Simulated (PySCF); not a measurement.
**C5H4F2O2: NMR shielding calculation**

The run: NMR shielding calculation of C5H4F2O2. Method and program: GIAO PBE0/pcSseg-1 NMR shielding, non-relativistic, gas phase (PySCF 2.14.0).

The geometry comes from this level: GFN2-xTB. Figures and captions count atoms from 1; the log counts them from 0 in places.

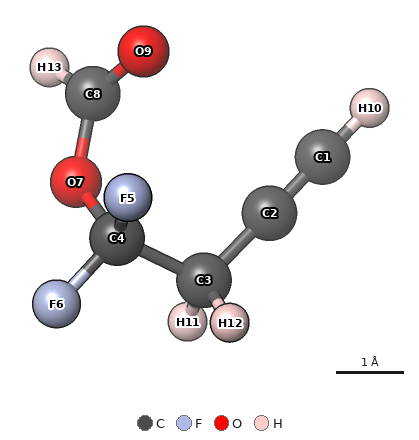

**Figure 1.** The structure as given in the input (ball-and-stick view, seen at a tilt; atoms are numbered from 1 in the order of the input). Bond lengths as drawn: C–C 1.20 to 1.53 Å, C–F 1.34 to 1.36 Å, C–H 1.05 to 1.10 Å and C–O 1.18 to 1.39 Å.

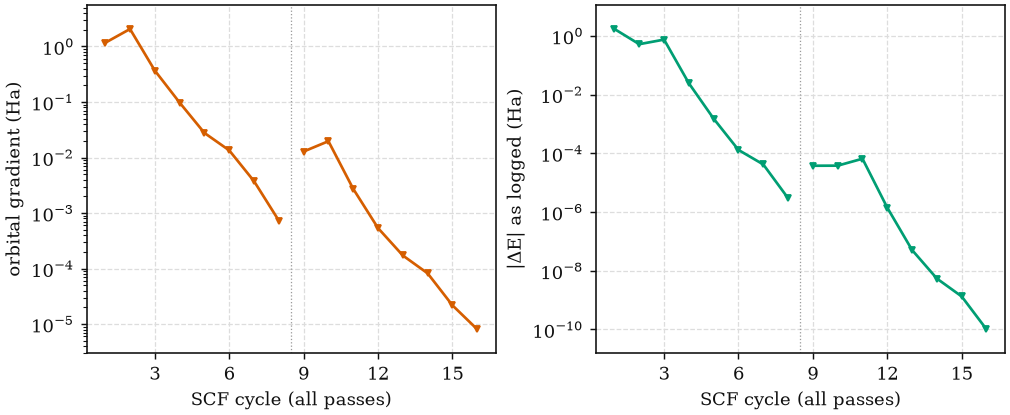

**Figure 2.** Convergence of the self-consistent field: orbital gradient and size of the energy change against the SCF cycle. The dotted line marks the change from a coarse to the final integration grid. The first 8 cycles use a coarse grid, the final grid takes over at cycle 9, and the field converges after 16 cycles in all.

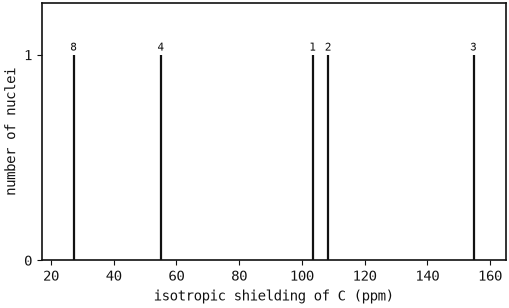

**Figure 3.** Isotropic shieldings of the carbon nuclei in this fixed geometry, labelled by atom number; shielding grows to the right, so chemical shift grows to the left. The least shielded is C8 (27.3 ppm), the most shielded C3 (154.8 ppm).

The input and output of the run follow.

**Input**
```
{"job": {"xc": "PBE0", "basis": "pcSseg-1", "kind": "nmr", "pop": false}, "charge": 0, "multiplicity": 1}
C      1.689587     1.665461    -0.277441
C      1.369862     0.516818    -0.364298
C      0.959011    -0.868375    -0.465539
C     -0.393263    -1.110066     0.205612
F     -0.315990    -0.984391     1.542268
F     -0.765118    -2.398621    -0.005672
O     -1.435155    -0.348737    -0.318226
C     -1.765405     0.865419     0.158433
O     -1.244502     1.473644     1.030217
H      1.979003     2.669692    -0.193199
H      0.861130    -1.161428    -1.514492
H      1.690073    -1.517407     0.024555
H     -2.633619     1.198475    -0.432202
```

The first line tells a small driver script what to run in PySCF; the rest is the geometry in Å.

Launch command:
```bash
OMP_NUM_THREADS=1 python <driver script> task.json out
```

**What the program printed**
```
coarse grid: 12256 points
cycle   1  E = -542.0388844201  dE =  1.715e+00  |g| = 1.165e+00  |ddm| = 3.472e+00
cycle   2  E = -541.5172020718  dE =  5.217e-01  |g| = 2.063e+00  |ddm| = 1.991e+00
cycle   3  E = -542.2646255858  dE = -7.474e-01  |g| = 3.683e-01  |ddm| = 1.391e+00
cycle   4  E = -542.2889452215  dE = -2.432e-02  |g| = 9.761e-02  |ddm| = 2.647e-01
cycle   5  E = -542.2904574277  dE = -1.512e-03  |g| = 2.774e-02  |ddm| = 6.106e-02
cycle   6  E = -542.2905876976  dE = -1.303e-04  |g| = 1.347e-02  |ddm| = 2.587e-02
cycle   7  E = -542.2906295380  dE = -4.184e-05  |g| = 3.755e-03  |ddm| = 1.019e-02
cycle   8  E = -542.2906325042  dE = -2.966e-06  |g| = 7.322e-04  |ddm| = 3.044e-03
final grid: 123152 points
cycle   9  E = -542.3799217427  dE = -3.778e-05  |g| = 1.284e-02  |ddm| = 3.988e-02
cycle  10  E = -542.3798837276  dE =  3.802e-05  |g| = 1.969e-02  |ddm| = 1.822e-02
cycle  11  E = -542.3799492290  dE = -6.550e-05  |g| = 2.729e-03  |ddm| = 1.087e-02
cycle  12  E = -542.3799506387  dE = -1.410e-06  |g| = 5.371e-04  |ddm| = 1.872e-03
cycle  13  E = -542.3799506895  dE = -5.084e-08  |g| = 1.725e-04  |ddm| = 4.577e-04
cycle  14  E = -542.3799506950  dE = -5.425e-09  |g| = 8.228e-05  |ddm| = 1.729e-04
cycle  15  E = -542.3799506963  dE = -1.335e-09  |g| = 2.185e-05  |ddm| = 6.083e-05
cycle  16  E = -542.3799506964  dE = -1.014e-10  |g| = 8.080e-06  |ddm| = 1.734e-05
converged SCF energy = -542.3799506964

GIAO shielding tensors (ppm)
atom      isotropic    diamagn.    paramagn.     s11        s22        s33       span
  0 C      103.487     257.750    -154.263     23.207     34.261    252.993    229.786
  1 C      108.430     266.900    -158.470     16.942     18.275    290.072    273.130
  2 C      154.759     247.899     -93.140    138.110    150.099    176.068     37.958
  3 C       55.058     240.965    -185.907     48.528     57.456     59.191     10.663
  4 F      254.868     475.214    -220.346    187.490    251.344    325.771    138.281
  5 F      243.272     471.952    -228.680    156.795    235.331    337.691    180.896
  6 O       74.483     402.112    -327.629    -54.671    115.672    162.448    217.118
  7 C       27.259     245.861    -218.602    -86.586     72.594     95.770    182.356
  8 O     -137.418     401.958    -539.377   -449.008   -251.266    288.020    737.028
  9 H       30.136      34.564      -4.428     24.733     25.331     40.345     15.612
 10 H       28.618      27.607       1.011     24.105     28.096     33.655      9.550
 11 H       28.436      26.855       1.582     23.910     27.837     33.561      9.651
 12 H       23.741      26.270      -2.529     19.434     23.454     28.335      8.901
```

**Summary**

| quantity | value |
| --- | --- |
| outcome | converged |
| total energy | −542.379951 hartree |
| HOMO | −8.23 eV |
| LUMO | −0.38 eV |
| dipole moment | 2.25 D |
| isotropic shielding, C | 27.3 to 154.8 ppm |
| isotropic shielding, F | 243.3 to 254.9 ppm |
| isotropic shielding, O | −137.4 to 74.5 ppm |
| isotropic shielding, H | 23.7 to 30.1 ppm |
| hardware | 1 CPU thread, shared host |
| wall time | 26 s |
| peak memory | 0.86 GiB |

Hardware used: one thread of Intel Xeon Platinum 8259CL. The machine was shared with other jobs.
